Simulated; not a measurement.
# CdC2: one candidate structure, part 2 of 2

Aim: relax CdC2 from this start, random cell with space group P4mm (No. 99), and see where it ends.

DFT PBE, scalar-relativistic, plane waves, PAW. The steps go on from the part before.

### Step 3. Rough relaxation on the coarse mesh

The input, input.yaml:

```yaml
crystal:
  lattice:
    - [4.8049904979, 0.0, 0.0]
    - [0.0, 4.8049904979, 0.0]
    - [0.0, 0.0, 3.5388611428]
  atoms:
    - { symbol: Cd, position: [0.5, 0.0, 0.0] }
    - { symbol: Cd, position: [0.0, 0.5, 0.0] }
    - { symbol: C, position: [0.3447465863, 0.3447465863, 0.5] }
    - { symbol: C, position: [0.6552534137, 0.3447465863, 0.5] }
    - { symbol: C, position: [0.3447465863, 0.6552534137, 0.5] }
    - { symbol: C, position: [0.6552534137, 0.6552534137, 0.5] }
basis:
  ecutwfc: 420
kpoints:
  mp_grid: { grid: [4, 4, 6] }
hamiltonian:
  xc: pbe
scf:
  occupations: { method: gaussian, width: 0.1 }
  lower_state_search: "off"
output:
  forces: true
  stress: true
  eigenvalues: true
relax:
  adjacent_minimum: "off"
  f_tol: 0.04
  max_steps: 70
  cell: { stress_tol: 0.4 }
```

Run with:

```bash
dft run input.yaml --threads 1 --pin off --max-ram 2560MiB --backend cpu --events-out ev --progress --plain --runs-dir out
```

Output, shortened:

```text
Warning: RAYON_NUM_THREADS=1 ignored (pool sized by the plan → 1); use --threads N
[...]
Pseudopotentials: kind: paw
Pseudopotential: Cd, paw, valence charge 20, recommended cutoff 420 eV (normal), Cd.paw
Pseudopotential: C, paw, valence charge 4, recommended cutoff 420 eV (normal), C.paw
Functional definition: PBE
[...]
Crystal: 6 atoms, lattice volume = 81.705 Å³
Basis set: ecut = 420 eV, 1567 PW (Γ), exchange–correlation on 72×72×48 points (8 copies of the dense FFT grid, shifted against one another)
Bands: 34, of which v1, the nominal top of the filled ones, is band 28 counted from 1 (27 counted from 0)
Symmetry: 16 space group operations
Space group: P4/mmm (ITA 123), of the structure as read, at distance tolerance 4.3e-5 Å
k-points: 24 of 96
[...]
SCF iter   1: F=—  HF=-17502.857258 eV  |F-HF|=—  |Δ(HF+E_count)|=         —  Δρ=8.53e-3  dr2=4.58e-2  ethr=1.77e-3  ⟨swp⟩=5.8  Hψ=3052  notcnv=0  defer=1
[...]
        0.000000       0.271627       0.000000
        0.000000       0.000000      -0.114279
  P = ⅓ Tr σ = 0.1430 GPa (1.430 kbar)
--- Band table (eV; the first three rows and the last of 24) ---
[...]
--- Relaxed structure (2 steps of the walk, 2 accepted, 1 SCFs on fresh bases) ---
  F+E_penalty+E_count = -17502.85176062 eV   max|allowed force component| = 3.862e-2 eV/Å   (the final SCF, on the basis selected at the relaxed cell)
  cell:  # Å, volume = 81.5348 Å³
    - [4.79179901611489, -2.1326364251255796e-34, 0.0]
    - [1.0663182125627898e-34, 4.79179901611489, 0.0]
    - [0.0, 0.0, 3.5509590168991356]
  atoms:
    - { symbol: Cd, position: [0.5, -5.345529420184391e-51, 0.0] }
    - { symbol: Cd, position: [-3.0085447562885534e-20, 0.5, 0.0] }
    - { symbol: C, position: [0.34420265619468193, 0.34420265619468193, 0.49999999999999994] }
    - { symbol: C, position: [0.6557973438053181, 0.34420265619468193, 0.49999999999999994] }
    - { symbol: C, position: [0.34420265619468193, 0.6557973438053181, 0.49999999999999994] }
    - { symbol: C, position: [0.6557973438053181, 0.6557973438053181, 0.49999999999999994] }
```

Wall time 11 s (1 thread of Intel Xeon Platinum 8488C (Sapphire Rapids), shared host); peak memory 0.41 GiB.

Relaxation path:

| step | E - E(step 1) (eV/cell) | largest force component (eV/Å) | pressure (GPa) | volume (Å³) |
| --- | --- | --- | --- | --- |
| 1 | 0.0000 | 0.0633 | 0.19 | 81.70 |
| 2 | -0.0007 | 0.0389 | 0.15 | 81.53 |
| 3 | -0.0004 | 0.0386 | 0.14 | 81.53 |

Step 1 is the start. Step 3 repeats the geometry before it on a plane-wave basis chosen anew for that cell, so its energy need not be comparable with the rows above.

|  | before | after | change |
| --- | --- | --- | --- |
| a (Å) | 4.805 | 4.792 | -0.3 % |
| b (Å) | 4.805 | 4.792 | -0.3 % |
| c (Å) | 3.539 | 3.551 | +0.3 % |
| volume (Å³/atom) | 13.62 | 13.59 | -0.2 % |
| shortest distance (Å) | 1.492 | 1.493 | +0.1 % |
| space group (0.01 Å) | P4/mmm | P4/mmm | same |

Forces and stress were held to the start's 16 operations: a distortion of lower symmetry was not tested.

### Step 4. The relaxation

The input, input.yaml:

```yaml
crystal:
  lattice:
    - [4.7917990161, 0.0, 0.0]
    - [0.0, 4.7917990161, 0.0]
    - [0.0, 0.0, 3.5509590169]
  atoms:
    - { symbol: Cd, position: [0.5, 0.0, 0.0] }
    - { symbol: Cd, position: [0.0, 0.5, 0.0] }
    - { symbol: C, position: [0.3442026562, 0.3442026562, 0.5] }
    - { symbol: C, position: [0.6557973438, 0.3442026562, 0.5] }
    - { symbol: C, position: [0.3442026562, 0.6557973438, 0.5] }
    - { symbol: C, position: [0.6557973438, 0.6557973438, 0.5] }
basis:
  ecutwfc: 420
kpoints:
  mp_grid: { grid: [8, 8, 10] }
hamiltonian:
  xc: pbe
scf:
  occupations: { method: gaussian, width: 0.1 }
output:
  forces: true
  stress: true
  eigenvalues: true
  write_density: true
  write_potential: true
  elf: true
  volumetric_format: npy
relax:
  adjacent_minimum: "off"
  f_tol: 0.01
  max_steps: 80
  cell: { stress_tol: 0.05 }
```

Run with:

```bash
dft run input.yaml --threads 1 --pin off --max-ram 2560MiB --backend cpu --events-out ev --progress --plain --runs-dir out
```

Output, shortened:

```text
Warning: RAYON_NUM_THREADS=1 ignored (pool sized by the plan → 1); use --threads N
[...]
[... 4 set-up lines as earlier in the session ...]
[...]
Crystal: 6 atoms, lattice volume = 81.535 Å³
Basis set: ecut = 420 eV, 1567 PW (Γ), exchange–correlation on 72×72×48 points (8 copies of the dense FFT grid, shifted against one another)
Bands: 34, of which v1, the nominal top of the filled ones, is band 28 counted from 1 (27 counted from 0)
[... 2 set-up lines as earlier in the session ...]
k-points: 90 of 640
[...]
SCF iter   1: F=—  HF=-17502.857144 eV  |F-HF|=—  |Δ(HF+E_count)|=         —  Δρ=1.01e-2  dr2=6.08e-2  ethr=1.77e-3  ⟨swp⟩=5.6  Hψ=11389  notcnv=0  defer=2
[...]
       -0.020329       0.000000       0.000000
        0.000000      -0.020329       0.000000
        0.000000       0.000000       0.023830
  P = ⅓ Tr σ = -0.0056 GPa (-0.056 kbar)
--- Band table (eV; the first three rows and the last of 90) ---
[...]
--- Relaxed structure (3 steps of the walk, 3 accepted, 1 SCFs on fresh bases) ---
  F+E_penalty+E_count = -17502.84764217 eV   max|allowed force component| = 1.619e-3 eV/Å   (the final SCF, on the basis selected at the relaxed cell)
  cell:  # Å, volume = 81.5377 Å³
    - [4.7826949911519625, -2.6603257002195243e-35, 0.0]
    - [-2.6603257002195243e-35, 4.7826949911519625, 0.0]
    - [0.0, 0.0, 3.5646184073801446]
  atoms:
    - { symbol: Cd, position: [0.5, 3.7710338324662826e-21, 0.0] }
    - { symbol: Cd, position: [-2.6397236827263953e-20, 0.5, 0.0] }
    - { symbol: C, position: [0.3439264356046584, 0.3439264356046584, 0.5] }
    - { symbol: C, position: [0.6560735643953415, 0.3439264356046584, 0.5] }
    - { symbol: C, position: [0.3439264356046584, 0.6560735643953415, 0.5] }
    - { symbol: C, position: [0.6560735643953415, 0.6560735643953415, 0.5] }
```

It took 45 s on 1 thread of Intel Xeon Platinum 8488C (Sapphire Rapids), shared host; peak memory 0.51 GiB.

Relaxation path:

| step | energy from step 1 (eV/cell) | largest force component (eV/Å) | pressure (GPa) | volume (Å³) |
| --- | --- | --- | --- | --- |
| 1 | 0.0000 | 0.0113 | 0.07 | 81.53 |
| 2 | -0.0005 | 0.0015 | -0.02 | 81.52 |
| 3 | -0.0005 | 0.0015 | -0.01 | 81.54 |
| 4 | -0.0006 | 0.0016 | -0.01 | 81.54 |

Step 1 is the start. Step 4 repeats the geometry before it on a plane-wave basis chosen anew for that cell, so its energy need not be comparable with the rows above.

|  | before | after | change |
| --- | --- | --- | --- |
| a (Å) | 4.792 | 4.783 | -0.2 % |
| b (Å) | 4.792 | 4.783 | -0.2 % |
| c (Å) | 3.551 | 3.565 | +0.4 % |
| volume (Å³/atom) | 13.59 | 13.59 | 0.0 % |
| shortest distance (Å) | 1.493 | 1.493 | 0.0 % |
| space group (0.01 Å) | P4/mmm | P4/mmm | same |

The run keeps the 16 symmetry operations of the start, so it could not have lowered the symmetry.

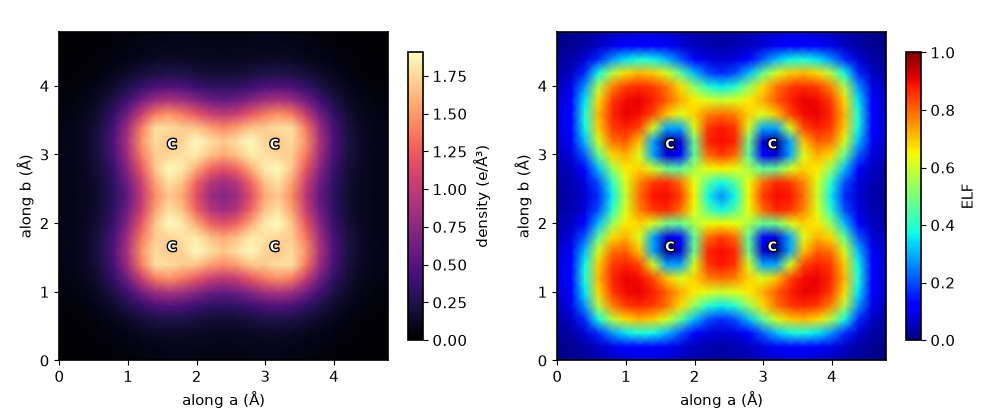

Density (left) and ELF (right) in a lattice plane of the grid's cell (edges 4.78 and 4.78 Å, at 0.500 of the third edge), which holds C. Only atoms in the plane are labelled. Both are smooth fields of the valence electrons: close to the nuclei they are not physical.

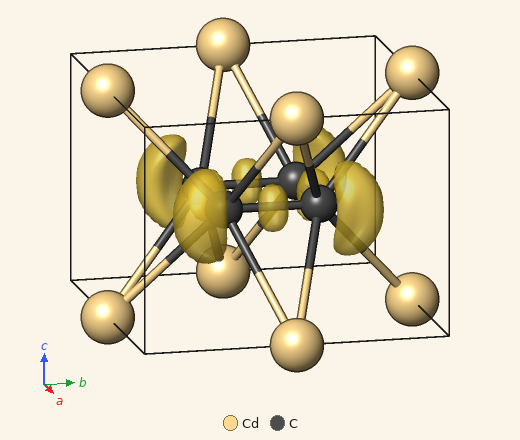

Surface of ELF = 0.84, drawn in one cell.

The highest ELF values outside the cores: 0.91 beside C, off the lines to its neighbours, 0.8 Å from C; 0.90 on the C–C line, 0.7 Å from C.

### Step 5. Results

This closing draws on all 2 parts. Changes of volume or cell count from the first structure of part 1.

Formation energies count from the elements, computed with the same settings in runs not shown here.

| quantity | value |
| --- | --- |
| cell | a = 4.783 Å, b = 4.783 Å, c = 3.565 Å, α = 90.00°, β = 90.00°, γ = 90.00° |
| space group | P4/mmm (No. 123) |
| volume | 13.59 Å³/atom |
| gap on the mesh | none (metal) |
| formation energy from the elements | +1.640 eV/atom |

**Reading.** The structure ended in another space group than at the start: P4mm to P4/mmm. The formation energy of +1.64 eV/atom is positive, so the elements lie lower than this structure; another structure of the compound can lie lower.
